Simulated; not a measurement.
**Li3C: one candidate structure**

Aim: relax Li3C from this start, anti-ScCl3 type (R-3, No. 148), and see where it ends.

Program: an electronic-structure code. Level of theory: DFT PBE, scalar-relativistic, plane waves, PAW. These are calculated values, not measurements.

2 further runs of the same task are left out: 2 set aside as unsound or not needed.

### 1 The system as given

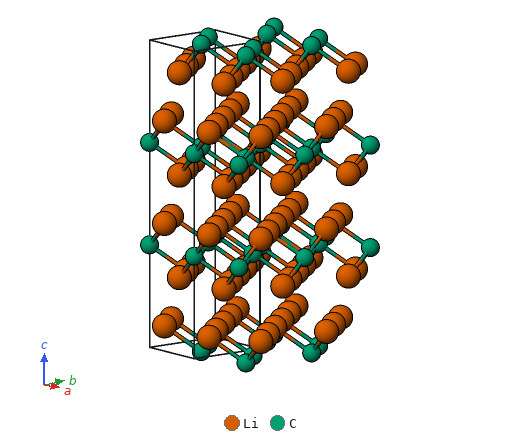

Start, viewed slightly off an axis; lithium orange, carbon teal. 2×2×1 cells are drawn. The cell drawn here is the conventional one.

As a file:

```xyz
8
Lattice="2.4470 1.4128 4.5435 -2.4470 1.4128 4.5435 0.0000 -2.8256 4.5435" Properties=species:S:1:pos:R:3 pbc="T T T"
Li   -0.8156   -1.4129    5.6612
Li    1.6314    0.0001    5.6612
Li   -0.8158    1.4128    5.6612
Li    0.8156    1.4129    7.9693
Li   -1.6314   -0.0001    7.9693
Li    0.8158   -1.4128    7.9693
C     0.0000    0.0000    4.5430
C     0.0000    0.0000    9.0874
```

This is candidate A: anti-ScCl3 type (R-3, No. 148).

### 2 Quick check of gap, pressure and forces (candidate A)

File input.yaml:

```yaml
crystal:
  lattice:
    - [2.4470349228, 1.4127962713, 4.5434757339]
    - [-2.4470349228, 1.4127962713, 4.5434757339]
    - [0.0, -2.8255925428, 4.5434757339]
  atoms:
    - { symbol: Li, position: [0.082, 0.4153, 0.7487] }
    - { symbol: Li, position: [0.7487, 0.082, 0.4153] }
    - { symbol: Li, position: [0.4153, 0.7487, 0.082] }
    - { symbol: Li, position: [0.918, 0.5847, 0.2513] }
    - { symbol: Li, position: [0.2513, 0.918, 0.5847] }
    - { symbol: Li, position: [0.5847, 0.2513, 0.918] }
    - { symbol: C, position: [0.3333, 0.3333, 0.3333] }
    - { symbol: C, position: [0.6667, 0.6667, 0.6667] }
basis:
  ecutwfc: 420
kpoints:
  mp_grid: { grid: [6, 6, 6] }
hamiltonian:
  xc: pbe
scf:
  occupations: { method: gaussian, width: 0.1 }
  lower_state_search: "off"
output:
  forces: true
  stress: true
  eigenvalues: true
```

On the command line:

```console
> dft run input.yaml --threads 1 --pin off --max-ram 2560MiB --backend cpu --events-out ev --progress --plain --runs-dir out
```

The program printed (excerpt; [...] marks lines left out):

```text
Warning: RAYON_NUM_THREADS=1 ignored (pool sized by the plan → 1); use --threads N
[...]
Pseudopotentials: kind: paw
Pseudopotential: Li, paw, valence charge 3, recommended cutoff 420 eV (normal), Li.paw
Pseudopotential: C, paw, valence charge 4, recommended cutoff 420 eV (normal), C.paw
Functional definition: PBE
[...]
Crystal: 8 atoms, lattice volume = 94.245 Å³
Basis set: ecut = 420 eV, 1839 PW (Γ), exchange–correlation on 72×72×72 points (8 copies of the dense FFT grid, shifted against one another)
Bands: 21, of which v1, the nominal top of the filled ones, is band 13 counted from 1 (12 counted from 0)
Symmetry: 6 space group operations
Space group: R-3 (ITA 148), of the structure as read, at distance tolerance 4.6e-5 Å
[...]
  atom   3  Li     0.03608796    -0.03205831     0.04277026
  atom   4  Li    -0.00971934    -0.04728225    -0.04277026
  atom   5  Li     0.04580729     0.01522393    -0.04277026
  atom   6  Li    -0.03608796     0.03205831    -0.04277026
  atom   7  C     -0.00000000     0.00000000    -0.14447031
  atom   8  C      0.00000000    -0.00000000     0.14447031
[...]
--- Stress (GPa, compression-positive) ---
        7.884747      -0.000000      -0.000000
        0.000000       7.884747       0.000000
       -0.000000       0.000000       4.617778
  P = ⅓ Tr σ = 6.7958 GPa (67.958 kbar)
--- Band table (eV; the first three rows and the last of 40) ---
  k-point 0: bands = ["-42.0551", "-41.9970", "-41.9881", "-41.9881", "-41.9867", "-41.9867", "-6.8665", "-4.7209", "0.9161", "0.9161", "1.4274", "1.8088", "2.1702", "3.0035", "3.0035", "5.1223", "6.9975", "7.9741", "7.9741", "8.3892", "8.3892"]
[...]
```

Wall time 2.1 s (1 thread of Intel Xeon 6975P-C (Granite Rapids), shared host); peak memory 0.39 GiB.

The probe gives pressure 6.8 GPa, largest force 0.14 eV/Å, gap on this mesh none (metal). Stress or forces are large, so a loose relaxation on a coarse mesh comes first.

[end of part 1 of 3]
